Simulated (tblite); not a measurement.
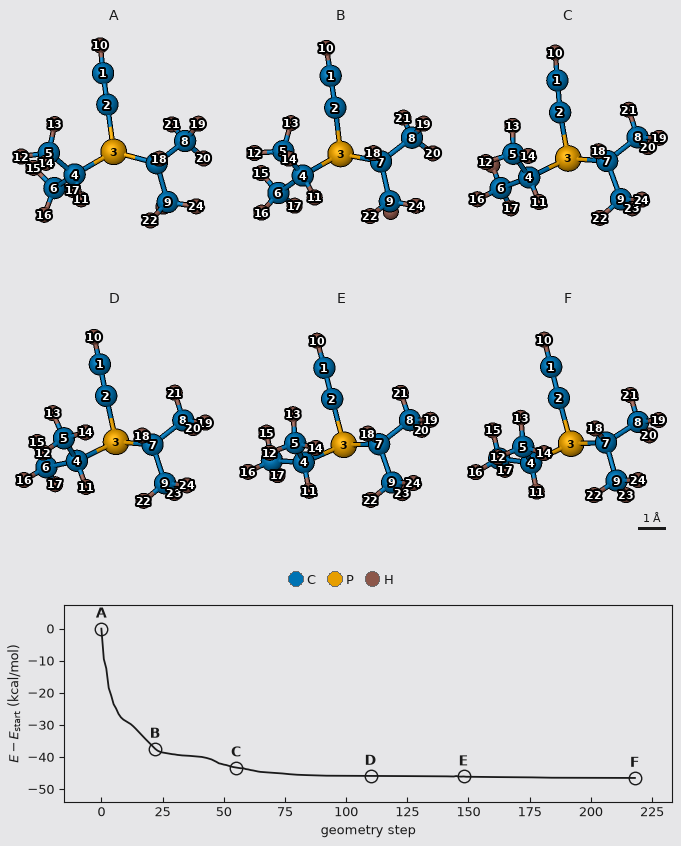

Frames of a relaxation of C₈H₁₅P, marked on the history of the run. The picture is a ball-and-stick view, seen face on.

Theory: GFN2-xTB geometry optimisation, gas phase in tblite. 

Question: What happens along the run?

Answer: Over 218 geometry steps the energy falls by 46.5 kcal/mol. The largest move after the best rigid fit is that of H14, 1.69 Å. By element the largest moves are H 1.69 Å, C 0.87 Å, P 0.81 Å. Near-neighbour distances that change, for instance: P3–C4 1.818 → 1.885 Å, P3–C7 1.827 → 1.884 Å, C5–H14 1.140 → 1.087 Å, C4–C5 1.474 → 1.524 Å. Among the angles between lasting bonds that change: C2–P3–C7 113.9° → 96.5°, C2–P3–C4 114.0° → 97.7°, C4–P3–C7 116.7° → 102.4°. Groups turn about C7–C8 by about 60°, C4–C5 by about 40°, C4–C6 by about 35°. From step 0 to 22: H atoms move most (0.62 Å), energy −37.4 kcal/mol. From step 22 to 55: H20 moves most (0.70 Å), energy −5.82 kcal/mol. From step 55 to 110: H12 moves most (0.62 Å), energy −2.61 kcal/mol. From step 110 to 148: H14 moves most (0.63 Å), energy −0.18 kcal/mol. From step 148 to 218: H22 moves most (0.32 Å), energy −0.45 kcal/mol.

| step | E − E(0), kcal/mol |
| --- | --- |
| 0 | 0.00 |
| 1 | -9.49 |
| 2 | -12.39 |
| 3 | -18.49 |
| 4 | -20.80 |
| 5 | -23.53 |
| 6 | -24.86 |
| 7 | -26.55 |
| 8 | -27.65 |
| 9 | -28.35 |
| 10 | -28.81 |
| 21 | -36.71 |
| 32 | -39.43 |
| 43 | -40.29 |
| 54 | -43.14 |
| 65 | -44.63 |
| 76 | -45.29 |
| 87 | -45.73 |
| 98 | -45.84 |
| 109 | -45.88 |
| 119 | -45.93 |
| 130 | -45.96 |
| 141 | -46.02 |
| 152 | -46.18 |
| 163 | -46.26 |
| 174 | -46.32 |
| 185 | -46.45 |
| 196 | -46.47 |
| 207 | -46.50 |
| 218 | -46.52 |
